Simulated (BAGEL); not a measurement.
**C2HF2P (SMILES FC(F)C#P) at 4 levels**

Wanted: a comparison of 4 runs (HF/3-21G, B3LYP/6-31G*, B3LYP/cc-pVDZ, PBE0/cc-pVDZ) of C2HF2P. 

Program for the calculation: BAGEL 1.2.2.

7 further runs of the same task are left out: 7 that didn't finish.

## Step 1: The system as given

C2HF2P: 6 atoms, total charge 0, spin state singlet. As SMILES, `FC(F)C#P`. Geometry: relaxed at GFN2-xTB.

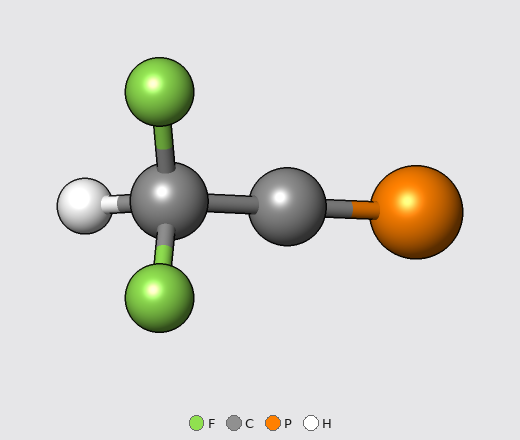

Viewed from a chosen angle; fluorine green, carbon grey, phosphorus orange, hydrogen white.

## Step 2: A single-point energy at HF/3-21G (density fitting with qzvpp-jkfit) (run 1)

Input file hf.json:

```json
{ "bagel" : [

{
  "title" : "molecule",
  "basis" : "3-21g",
  "df_basis" : "qzvpp-jkfit",
  "angstrom" : true,
  "geometry" : [
    { "atom" : "F", "xyz" : [      -0.676980,      -1.440380,       0.123640 ] },
    { "atom" : "C", "xyz" : [       0.003640,      -0.295290,       0.410240 ] },
    { "atom" : "F", "xyz" : [       1.288260,      -0.673090,       0.659530 ] },
    { "atom" : "C", "xyz" : [      -0.072750,       0.657640,      -0.676220 ] },
    { "atom" : "P", "xyz" : [      -0.130930,       1.643580,      -1.870360 ] },
    { "atom" : "H", "xyz" : [      -0.411230,       0.107530,       1.353160 ] }
  ]
},

{
  "title" : "hf"
},

{
  "title" : "print",
  "file" : "orbitals.molden",
  "orbitals" : true
}

]}
```

On the command line:

```sh
$ BAGEL_NUM_THREADS=1 BAGEL hf.json > hf.out
```

Log:

```text
* using 1 threads per process

  ===============================================================
  ===============================================================

  *** Geometry ***

  { "atom" : "F", "xyz" : [     -1.279307,     -2.721924,      0.233646 ] },
  { "atom" : "C", "xyz" : [      0.006879,     -0.558017,      0.775241 ] },
  { "atom" : "F", "xyz" : [      2.434459,     -1.271956,      1.246331 ] },
  { "atom" : "C", "xyz" : [     -0.137478,      1.242759,     -1.277871 ] },
  { "atom" : "P", "xyz" : [     -0.247422,      3.105916,     -3.534468 ] },
  { "atom" : "H", "xyz" : [     -0.777112,      0.203202,      2.557102 ] },

  Number of auxiliary basis functions:      450

  Since a DF basis is specified, we compute 2- and 3-index integrals:
    o Being stored without compression. Storage requirement is 0.009 GB

  Number of basis functions:       51
  Number of electrons      :       46

    * METHOD: MOLECULE                             0.13

  *** RHF ***

  === Nuclear Repulsion ===
   195.8508312618

      * DIIS with orbital gradients will be used.

  === RHF iteration (3-21g) ===
      0       -612.49198488          0.02522933           0.03
      1       -612.59488275          0.01438589           0.03
      2       -612.62869826          0.00170409           0.03
[... 12 lines of this table left out ...]
     15       -612.62996051          0.00000001           0.03
    * SCF iteration converged.

    * Permanent dipole moment:
           (    0.336246,    -0.842476,    -0.032988) a.u.

    * METHOD: HF                                   0.56

    * METHOD: PRINT                                0.01

  ===============================================================
```

It took 0.95 s on 1 thread of Arm Neoverse V2, shared host.

## Step 3: A single-point energy at B3LYP/6-31G(d) (density fitting with qzvpp-jkfit, spherical functions) (run 2)

Input file input.json:

```json
{ "bagel" : [

{
  "title" : "molecule",
  "basis" : "6-31gs.json",
  "df_basis" : "qzvpp-jkfit",
  "angstrom" : "true",
  "geometry" : [
    { "atom" : "F", "xyz" : [      -0.676980,      -1.440380,       0.123640 ] },
    { "atom" : "C", "xyz" : [       0.003640,      -0.295290,       0.410240 ] },
    { "atom" : "F", "xyz" : [       1.288260,      -0.673090,       0.659530 ] },
    { "atom" : "C", "xyz" : [      -0.072750,       0.657640,      -0.676220 ] },
    { "atom" : "P", "xyz" : [      -0.130930,       1.643580,      -1.870360 ] },
    { "atom" : "H", "xyz" : [      -0.411230,       0.107530,       1.353160 ] }
  ]
},

{
  "title" : "ks",
  "xc_func" : "b3lyp"
},

{
  "title" : "print",
  "file" : "orbitals.molden",
  "orbitals" : "true"
}

]}
```

The basis set 6-31G* is read from a file made from the Basis Set Exchange's data (not shown).

On the command line:

```sh
$ BAGEL_NUM_THREADS=1 BAGEL input.json > input.out
```

Log:

```text
* using 1 threads per process

  ===============================================================
  ===============================================================

  *** Geometry ***

[... 19 lines left out ...]
    * Removing 10409 points whose weight is below 1.00e-10
[... 2 lines left out ...]
  === Nuclear Repulsion ===
   195.8508312618

       - DIIS with orbital gradients will be used.

  === KS iteration (b3lyp / 6-31gs.json) ===
      0       -589.88638594          0.13433888           0.21
      1       -508.13424831          0.21930568           0.20
      2       -413.89318001          0.20506281           0.20
[... 21 lines of this table left out ...]
     24       -617.77058072          0.00000001           0.22
    * SCF iteration converged.

    * Permanent dipole moment:
           (    0.236907,    -0.565439,    -0.064360) a.u.

    * METHOD: KS                                   5.62

    * METHOD: PRINT                                0.01

  ===============================================================
```

Run time: 6.3 s. Hardware: 1 thread of Arm Neoverse V2, shared host; peak memory 0.31 GiB.

Run 3 isn't shown in full; the table further down has it.

## Step 4: The energy at PBE0/cc-pVDZ (density fitting with qzvpp-jkfit) (run 4)

Input file job.json:

```json
{ "bagel": [

{
  "title": "molecule",
  "basis": "cc-pvdz.json",
  "df_basis": "qzvpp-jkfit",
  "angstrom": true,
  "geometry": [
    { "atom": "F", "xyz": [   -0.676980,   -1.440380,    0.123640 ] },
    { "atom": "C", "xyz": [    0.003640,   -0.295290,    0.410240 ] },
    { "atom": "F", "xyz": [    1.288260,   -0.673090,    0.659530 ] },
    { "atom": "C", "xyz": [   -0.072750,    0.657640,   -0.676220 ] },
    { "atom": "P", "xyz": [   -0.130930,    1.643580,   -1.870360 ] },
    { "atom": "H", "xyz": [   -0.411230,    0.107530,    1.353160 ] }
  ]
},
{
  "title": "ks",
  "xc_func": "pbe0"
},
{
  "title": "print",
  "file": "orbitals.molden",
  "orbitals": true
}

]}
```

The basis set cc-pVDZ is read from a file made from the Basis Set Exchange's data (not shown).

On the command line:

```sh
$ BAGEL_NUM_THREADS=1 BAGEL job.json > job.out
```

Log:

```text
* using 1 threads per process

  ===============================================================
  ===============================================================

  *** Geometry ***

[... 19 lines left out ...]
    * Removing 10409 points whose weight is below 1.00e-10
[... 2 lines left out ...]
  === Nuclear Repulsion ===
   195.8508312618

       - DIIS with orbital gradients will be used.

  === KS iteration (pbe0 / cc-pvdz.json) ===
      0       -589.22607928          0.11288127           0.24
      1       -506.30079581          0.19930078           0.22
      2       -415.97543767          0.24686296           0.22
[... 15 lines of this table left out ...]
     18       -617.38866394          0.00000001           0.23
    * SCF iteration converged.

    * Permanent dipole moment:
           (    0.253368,    -0.650357,    -0.003444) a.u.

    * METHOD: KS                                   4.65

    * METHOD: PRINT                                0.01

  ===============================================================
```

Wall time 5.1 s (1 thread of Arm Neoverse V2, shared host); peak memory 0.32 GiB.

## Step 5: All runs side by side

| run | level | energy (Eh) | dipole moment (D) | HOMO energy (eV) | LUMO energy (eV) | wall time |
| --- | --- | --- | --- | --- | --- | --- |
| 1 | HF/3-21G (density fitting with qzvpp-jkfit) | -612.629961 | 2.31 | -11.03 | 1.51 | 0.95 s |
| 2 | B3LYP/6-31G* (density fitting with qzvpp-jkfit, spherical functions) | -617.770581 | 1.57 | -8.05 | -2.05 | 6.3 s |
| 3 | B3LYP/cc-pVDZ (density fitting with qzvpp-jkfit) | -617.812772 | 1.76 | -8.08 | -2.08 | 5.1 s |
| 4 | PBE0/cc-pVDZ (density fitting with qzvpp-jkfit) | -617.388664 | 1.77 | -8.38 | -1.95 | 5.1 s |

## Step 6: Summary of results

| quantity | value |
| --- | --- |
| run 4: total energy | -617.38866 Eh |
| run 4: dipole moment | 1.77 D |
| run 4: HOMO energy | -8.38 eV |
| run 4: LUMO energy | -1.95 eV |
| run 4: HOMO–LUMO gap | 6.43 eV |

**Reading.** The dipole moment (its size) runs from 1.57 D (B3LYP/6-31G*) to 2.31 D (HF/3-21G). The two ends differ in method and basis. The HOMO–LUMO gap runs from 6.00 eV (B3LYP/cc-pVDZ) to 12.54 eV (HF/3-21G). Totals of different functionals can't be ranked against each other. All runs together took 18 s, the longest 6.3 s.
